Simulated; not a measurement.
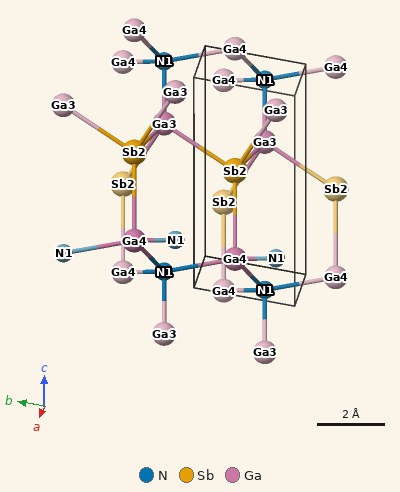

*The structure as given in the input (ball-and-stick view of the cell of the calculation, repeated 1 × 2 × 1, seen at an oblique angle; neighbours outside the cell are drawn fainter; atoms are numbered from 1 in the order of the input).*

Near neighbours in the crystal (not all of them lie inside the picture): N has 4 Ga at 1.93 to 2.18 Å; Sb has 4 Ga at 2.55 to 2.73 Å; Ga has 1 N at 1.93 Å and 3 Sb at 2.55 Å; Ga has 3 N at 2.18 Å and 1 Sb at 2.73 Å.

## Wannier-function calculation, with input and output: Ga$_{2}$SbN

The run: Wannier-function calculation of Ga$_{2}$SbN (P3m1, 4 atoms in the cell). Method and program: maximally localised Wannier functions of PBE bands, plane waves, PAW, no spin polarisation.

The structure was built on a prototype by a generator; it need not be a known phase. The geometry comes from this level: r2SCAN. It belongs to a series of runs on one base structure; here: anion s p. Figures and captions count atoms from 1; the log counts them from 0 in places.

### Input
```yaml
crystal:
  lattice:
    - [3.6907761381, 0.0, 0.0]
    - [-1.845388069, 3.1963058953, 0.0]
    - [0.0, 0.0, 6.5164633227]
  atoms:
    - { symbol: "N", position: [0.6666666667, 0.3333333333, -0.002295081] }
    - { symbol: Sb, position: [0.3333333333, 0.6666666667, 0.4852780939] }
    - { symbol: Ga, position: [0.6666666667, 0.3333333333, 0.7012747746] }
    - { symbol: Ga, position: [0.3333333333, 0.6666666667, 0.0657422125] }
kpoints:
  mp_grid: { grid: [6, 6, 4] }
  band_path:
    path:
      - [[0.0, 0.0, 0.0], [0.5, 4.633152784722e-17, 1.880018987229e-18], [0.3333333333333, 0.3333333333333, 1.277421365746e-18], [0.0, 0.0, 0.0], [-4.56945941704e-35, -1.157769483935e-35, 0.5], [0.5, 4.618752010414e-17, 0.5], [0.3333333333333, 0.3333333333333, 0.5], [-4.56945941704e-35, -1.157769483935e-35, 0.5]]
      - [[0.5, 4.618752010414e-17, 0.5], [0.5, 4.633152784722e-17, 1.880018987229e-18]]
      - [[0.3333333333333, 0.3333333333333, 0.5], [0.3333333333333, 0.3333333333333, 1.277421365746e-18]]
    npoints: 10
hamiltonian:
  xc: pbe
scf:
  occupations: { method: fermi_dirac, width: 0.02 }
  n_extra_bands: 6
output:
  forces: false
  stress: false
  eigenvalues: true
  wannier:
    kmesh: [6, 6, 4]
    projections: [{ species: "N", l: s, shell: 2 }, { species: "N", l: p, shell: 2 }]
    minimise: true
    write_hr: true
    conv_tol: 1.0e-08
    max_iter: 3000
  write_density: true
  write_potential: true
  elf: true
  volumetric_format: npy
```

### File wannier.win
```
! dft wannier90 interface
! projections by site (counted from 0) and shell: 0 2S, 0 2P
! states of the run's bands (counted from 1): combinations of 16-22
! their least projectability: 0.4046
num_bands = 4
num_wann  = 4
num_iter  = 2000
conv_tol = 1e-8
conv_window = 5
guiding_centres = true
write_hr = true

begin unit_cell_cart
Ang
       3.6907761381138426   -2.886748212845854e-11                      0.0
      -1.8453880690319213       3.1963058953024457                      0.0
                      0.0                      0.0             6.5164633227
end unit_cell_cart

begin atoms_frac
N         0.6666666666666666      0.33333333333333326             -0.002295081
Sb        0.3333333333333333       0.6666666666666666             0.4852780939
Ga        0.6666666666666666      0.33333333333333326             0.7012747746
Ga        0.3333333333333333       0.6666666666666666             0.0657422125
end atoms_frac

mp_grid = 6 6 4
```

Machine: 4 threads of Arm Neoverse V2, 24 GiB of memory available, shared host.

Command:
```bash
dft run input.yaml --threads 4 --pin off --max-ram 3686MiB --backend cpu --events-out ev --progress --plain --runs-dir out
```

### Log
```
scf.n_extra_bands = 6 over 23 filled bands (N_el = 46.0): the run solves 29 bands
Engine: dft, aarch64-unknown-linux-gnu
Pseudopotentials: kind: paw
Pseudopotential: N, paw, valence charge 5, recommended cutoff 420 eV (normal), N.paw
Pseudopotential: Sb, paw, valence charge 15, recommended cutoff 420 eV (normal), Sb.paw
Pseudopotential: Ga, paw, valence charge 13, recommended cutoff 420 eV (normal), Ga.paw
Functional definition: PBE
  parameter kappa = 0.804
  parameter beta = 0.06672455060314922
  exchange = pbe_x(kappa = kappa, mu = beta*pi^2/3)
  correlation = pbe_c(beta = beta)
Crystal: 4 atoms, lattice volume = 76.874 Å³
Basis set: ecut = 420 eV, 1533 PW (Γ)
Bands: 29, of which v1, the nominal top of the filled ones, is band 23 counted from 1 (22 counted from 0)
Symmetry: 6 space group operations
Space group: P3m1 (ITA 156), of the structure as read, at distance tolerance 4.3e-5 Å
k-points: 24 of 144 (time reversal used)
Non-local potential: N, projectors of the file, l = 0: 2, l = 1: 2, l = 2: 1
Non-local potential: Sb, projectors of the file, l = 0: 2, l = 1: 2, l = 2: 2, l = 3: 2
Non-local potential: Ga, projectors of the file, l = 0: 2, l = 1: 2, l = 2: 3, l = 3: 1
PAW form: soft (Blöchl's): semilocal exchange-correlation on the pseudo side does not see the compensation charge
PAW one-centre angular grid: N, 110 points (default); XC on 64 Gauss nodes
PAW one-centre angular grid: Sb, 590 points (default); XC on 64 Gauss nodes
PAW one-centre angular grid: Ga, 590 points (default); XC on 64 Gauss nodes
Initial density: superposition of atomic densities (neutral atoms: chi_scale 0, normalization atom), corrected by the library's trained network
Initial wavefunctions: pseudopotential atomic-orbital guess
Functional: x = pbe(κ = 0.804, μ = 0.2195149727645171), c = pbe(β = 0.06672455060314922)
SCF iter   1: F=—  HF=-14433.702557 eV  |F-HF|=—  |Δ(HF+E_count)|=         —  Δρ=3.23e-3  dr2=1.81e-2  ethr=1.77e-3  ⟨swp⟩=6.1  Hψ=3315  notcnv=0
preconditioner: auto → LDOS  [insulator: Δε(μ)=0.051 eV  Ē_g=14.945 eV  σ=0.020 eV  W_gap=0.51  n_scr=22 (ndim 8)  ℏωp=25.4 eV  f_vac=0.021  D(μ)=1.22/eV (n_scr^D=2)  ε∞_Penn≈3.9  β→1.0]
SCF iter   2: F=—  HF=-14433.698485 eV  |F-HF|=—  |Δ(HF+E_count)|=   4.07e-3  Δρ=1.66e-3  dr2=2.79e-3  ethr=3.94e-5  ⟨swp⟩=4.0  Hψ=1613  notcnv=0  defer=30
SCF iter   3: F=—  HF=-14433.698056 eV  |F-HF|=—  |Δ(HF+E_count)|=   4.29e-4  Δρ=7.03e-4  dr2=6.55e-4  ethr=6.06e-6  ⟨swp⟩=2.2  Hψ=1332  notcnv=0  defer=30
SCF iter   4: F=—  HF=-14433.697905 eV  |F-HF|=—  |Δ(HF+E_count)|=   1.51e-4  Δρ=2.87e-4  dr2=1.42e-4  ethr=1.42e-6  ⟨swp⟩=2.0  Hψ=1064  notcnv=0  defer=30
SCF iter   5: F=—  HF=-14433.697872 eV  |F-HF|=—  |Δ(HF+E_count)|=   3.29e-5  Δρ=1.18e-4  dr2=1.76e-5  ethr=3.08e-7  ⟨swp⟩=2.0  Hψ=1096  notcnv=0  defer=30
SCF iter   6: F=—  HF=-14433.697866 eV  |F-HF|=—  |Δ(HF+E_count)|=   6.02e-6  Δρ=3.24e-5  dr2=8.74e-7  ethr=3.82e-8  ⟨swp⟩=2.0  Hψ=1097  notcnv=0  defer=30
SCF iter   7: F=—  HF=-14433.697866 eV  |F-HF|=—  |Δ(HF+E_count)|=   4.51e-7  Δρ=9.97e-6  dr2=1.02e-7  ethr=1.90e-9  ⟨swp⟩=2.0  Hψ=1217  notcnv=0  defer=30
SCF iter   8: F=-14433.697866 eV  HF=-14433.697866 eV  |F-HF|=7.21e-9  |Δ(HF+E_count)|=   7.16e-8  Δρ=4.33e-6  dr2=1.22e-8  ethr=2.17e-10  ⟨swp⟩=7.1  Hψ=1934  notcnv=0
SCF 1 converged in 8 iterations: F = -14433.697866 eV  dr2 = 1.22e-8
  greatest PAW one-centre occupation: 0.996 electrons in one spin orbital (limit 2), on the Sb atom at site 1 (counted from 0), in its partial waves of l = 2
```

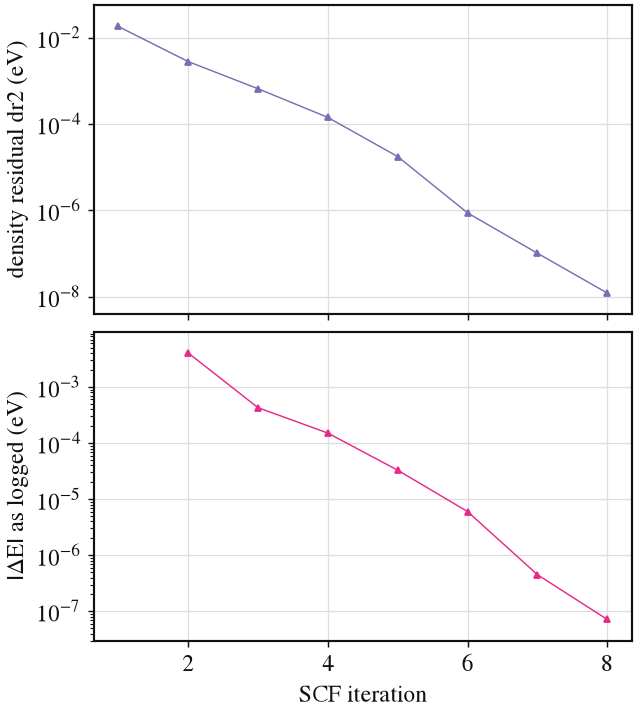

*Convergence of the self-consistent field: density residual dr2 and size of the energy change against the SCF iteration.*

The residual falls at every step.

```
NSCF: frozen V_eff on 93 k-points
NSCF: frozen V_eff on 26 k-points
the Wannier pass solved 26 of the 144 points of its mesh, and has the states at the others by symmetry: states obtained by the crystal's operations at points that were solved too leave a residual of 2.19e-13 eV (read by the count's bands and the next), within 5.56e-6 eV
SCF converged after 8 iterations
Free energy (F): -14433.697866 eV
Harris-Foulkes:  -14433.697866 eV  (|F-HF|=7.21e-9)
Internal energy: -14433.696207 eV  (E = F + TS)
E sigma→0 (E₀):  -14433.697037 eV
Entropy (-TS):   -0.001659 eV (-0.415 meV/atom)
Fermi energy:    9.740767 eV
--- Per-component energies (eV) ---
  E_band       = -257.070629
  E_kinetic    = 565.769202
  E_local      = -5787.700047  (includes V_loc(G=0)·N_el)
  E_nonlocal   = 1260.395391
  E_hartree    = 2665.954282
  E_xc         = -335.663722
  E_vxc        = -287.309486  (∫ρ·V_xc dr)
  E_paw        = -8682.382793  (= ΣΔE_a)
  E_vpaw       = -1340.134608  (= ΣTr[D̂ρ^β])
  E_aug_tail   = -0.000173  (compensation charges beyond the density's cutoff)
  E_ewald      = -4120.068346
  E_smearing   = -0.001659  (= −TS)
  E_closure    = -0.000000  (closes the sum)
  Σ components = -14433.697866   (vs F -14433.697866, Δ=0.00e0)
--- Band table (eV; the first three rows and the last of 24) ---
  k-point 0: bands = ["-19.4804", "-19.4804", "-19.4588", "-19.4444", "-19.4444", "-6.7516", "-5.9112", "-5.9112", "-5.9086", "-5.8549", "-5.8549", "-5.7528", "-5.7528", "-5.6431", "-5.6431", "-5.0565", "-2.2967", "1.9439", "6.6478", "6.6478", "7.1353", "7.5814", "10.9389", "10.9389", "12.7942", "14.1597", "14.1597", "14.7889", "15.5663"]
  k-point 1: bands = ["-19.4804", "-19.4804", "-19.4587", "-19.4444", "-19.4444", "-6.7469", "-5.9109", "-5.9109", "-5.8987", "-5.8559", "-5.8559", "-5.7518", "-5.7518", "-5.6435", "-5.6435", "-5.0309", "-2.4947", "2.5692", "5.7758", "6.6606", "6.6606", "8.4984", "10.8876", "10.8876", "12.4898", "14.2131", "14.3108", "14.3108", "15.5533"]
  k-point 2: bands = ["-19.4804", "-19.4804", "-19.4586", "-19.4444", "-19.4444", "-6.7423", "-5.9106", "-5.9106", "-5.8887", "-5.8568", "-5.8568", "-5.7507", "-5.7507", "-5.6439", "-5.6439", "-5.0023", "-2.6758", "3.8449", "4.2463", "6.6736", "6.6736", "8.9369", "10.8369", "10.8369", "12.0969", "14.2768", "14.5899", "14.5899", "15.0934"]
  k-point 23: bands = ["-19.4779", "-19.4730", "-19.4420", "-19.4413", "-19.4407", "-6.6712", "-5.9414", "-5.9119", "-5.8724", "-5.8130", "-5.8105", "-5.7376", "-5.7252", "-5.6849", "-5.6749", "-4.1157", "0.4531", "2.1996", "2.6716", "4.3644", "5.5077", "6.1363", "7.7337", "10.8278", "11.2157", "12.0173", "13.0442", "14.6428", "16.7372"]
Wannier search: line search 1 of at most 3000: gauge-dependent spread (as the search counts it) 1.3980708 Å², largest recent change 2.1e-1 Å² and fall left 5.9e-3 Å² against conv_tol 1.0e-8 Å², 0 stops escaped
```

### File rho_z.tsv
```
# z_ang	rho[e/angstrom^3]
# format = dft-planar-average/11
# lattice	3.690776138	-0.000000000	0.000000000
# lattice	-1.845388069	3.196305895	0.000000000
# lattice	0.000000000	0.000000000	6.516463323
# sites	4
# site	7	1.845388069	1.065435298	-0.014955811
# site	51	0.000000000	2.130870597	3.162296900
# site	31	1.845388069	1.065435298	4.569831348
# site	31	0.000000000	2.130870597	0.428406717
0.000000	7.910026e-1
0.144810	1.139543e0
0.289621	1.579809e0
0.434431	1.733497e0
0.579241	1.368427e0
0.724051	8.043519e-1
0.868862	4.153606e-1
1.013672	2.333808e-1
1.158482	1.536985e-1
1.303293	1.139875e-1
1.448103	9.457899e-2
1.592913	8.753969e-2
1.737724	8.956015e-2
1.882534	9.916498e-2
2.027344	1.171999e-1
2.172154	1.452356e-1
2.316965	1.880589e-1
2.461775	2.590619e-1
2.606585	3.895257e-1
2.751396	6.147954e-1
2.896206	9.214596e-1
3.041016	1.199211e0
3.185827	1.295757e0
3.330637	1.156105e0
3.475447	8.812557e-1
3.620257	6.254735e-1
3.765068	4.701172e-1
3.909878	4.126684e-1
4.054688	4.469348e-1
4.199499	6.360233e-1
4.344309	1.043858e0
4.489119	1.468643e0
4.633929	1.478327e0
4.778740	1.035587e0
4.923550	5.597945e-1
5.068360	2.957699e-1
5.213171	1.912022e-1
5.357981	1.549710e-1
5.502791	1.492929e-1
5.647602	1.658566e-1
5.792412	2.049354e-1
5.937222	2.709135e-1
6.082032	3.656042e-1
6.226843	4.779469e-1
6.371653	6.017853e-1
```

### File v_z.tsv
```
# z_ang	v_es[eV]	v_tot[eV]
# format = dft-planar-average/11
# xc	pbe
# density_cutoff_ev	1680
# datasets	N=:simpson_from_first_knot:soft	Sb=:simpson_from_first_knot:soft	Ga=:simpson_from_first_knot:soft
# lattice	3.690776138	-0.000000000	0.000000000
# lattice	-1.845388069	3.196305895	0.000000000
# lattice	0.000000000	0.000000000	6.516463323
# sites	4
# site	7	1.845388069	1.065435298	-0.014955811
# site	51	0.000000000	2.130870597	3.162296900
# site	31	1.845388069	1.065435298	4.569831348
# site	31	0.000000000	2.130870597	0.428406717
0.000000	-2.647875e-1	-1.228823e1
0.144810	-3.570219e-1	-1.268932e1
0.289621	5.445221e-1	-1.177938e1
0.434431	2.035593e0	-9.964138e0
0.579241	3.633461e0	-7.752398e0
0.724051	4.938448e0	-5.617597e0
0.868862	5.971161e0	-3.634516e0
1.013672	7.120727e0	-1.503068e0
1.158482	8.446952e0	6.951130e-1
1.303293	9.745898e0	2.630550e0
1.448103	1.067235e1	3.885098e0
1.592913	1.114643e1	4.435225e0
1.737724	1.127424e1	4.488532e0
1.882534	1.105954e1	4.087136e0
2.027344	1.043729e1	3.139481e0
2.172154	9.286842e0	1.502861e0
2.316965	7.693217e0	-6.914433e-1
2.461775	5.987698e0	-3.094169e0
2.606585	4.481228e0	-5.379320e0
2.751396	3.320023e0	-7.306325e0
2.896206	2.519725e0	-8.759175e0
3.041016	2.038548e0	-9.717427e0
3.185827	1.816432e0	-1.022396e1
3.330637	1.794176e0	-1.033301e1
3.475447	1.922504e0	-1.011229e1
3.620257	2.097495e0	-9.719132e0
3.765068	2.203859e0	-9.353531e0
3.909878	2.412893e0	-8.946352e0
4.054688	2.854736e0	-8.421289e0
4.199499	3.346314e0	-7.869700e0
4.344309	3.669643e0	-7.423170e0
4.489119	3.881032e0	-6.984448e0
4.633929	4.144172e0	-6.361544e0
4.778740	4.555821e0	-5.460948e0
4.923550	5.185781e0	-4.218289e0
5.068360	6.085059e0	-2.661326e0
5.213171	7.252601e0	-9.333621e-1
5.357981	8.555577e0	6.269784e-1
5.502791	9.607375e0	1.720008e0
5.647602	1.005822e1	2.038359e0
5.792412	9.759218e0	1.299022e0
5.937222	8.413659e0	-7.298678e-1
6.082032	6.056840e0	-3.885829e0
6.226843	3.292460e0	-7.436232e0
6.371653	9.937656e-1	-1.045911e1
```

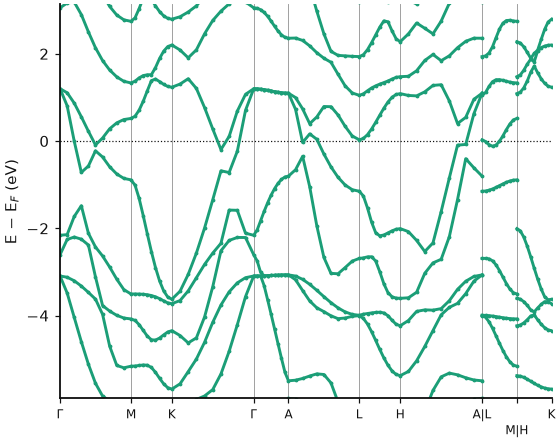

*Band structure along Γ–M–K–Γ–A–L–H–A|L–M|H–K, with energies from the Fermi level.*

Bands cross the Fermi level: a metal at this level of theory.

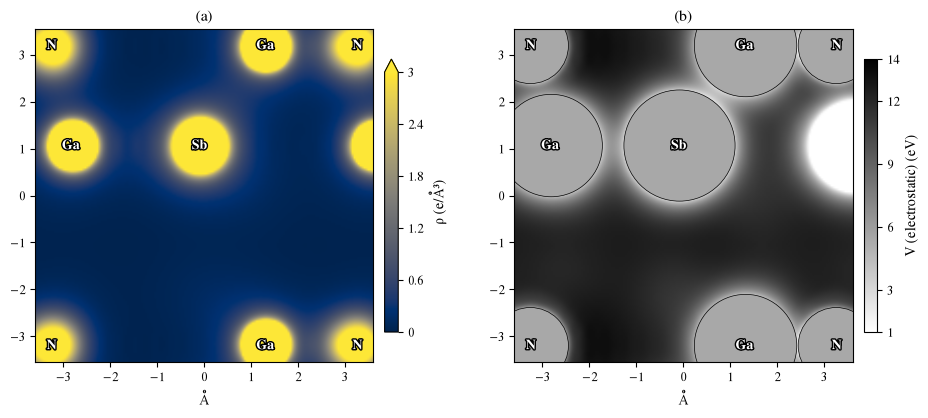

*(a) valence electron density; (b) electrostatic potential energy of an electron on the (110) plane of the conventional cell. Grey discs, where drawn, cover atomic cores.*

Ga–N (1.93 Å): the density is about 0.81 e/Å³ at the midpoint. Ga–Sb (2.55 Å): ρ at the midpoint is about 0.46 e/Å³. Ga–N (2.18 Å): the density is about 0.48 e/Å³ at the midpoint. Ga–Sb (2.73 Å): the density is about 0.39 e/Å³ at the midpoint, with its minimum of 0.31 e/Å³ about 1.2 Å from Ga. Away from the nuclei the density in this plane falls to 0.02 e/Å³ at its lowest. Outside the cores the potential energy rises away from the atoms and is highest about 1.5 Å from the nearest atoms; outside the discs it spans about 11 eV, and its zero is arbitrary. In a PAW calculation such maps are meaningful between the atoms, not at the nuclei.

### Results in brief

- outcome: converged
- space group (tolerance 0.01 Å): P3m1 (156)
- electrons treated: 46
- free energy: −14433.6979 eV
- total spread of the Wannier functions: 14.294 Å²
- Fermi energy: 9.741 eV
- band gap: none (metallic)
- wall time: 4.7 s (CPU time 18 s)
- peak memory: 0.42 GiB
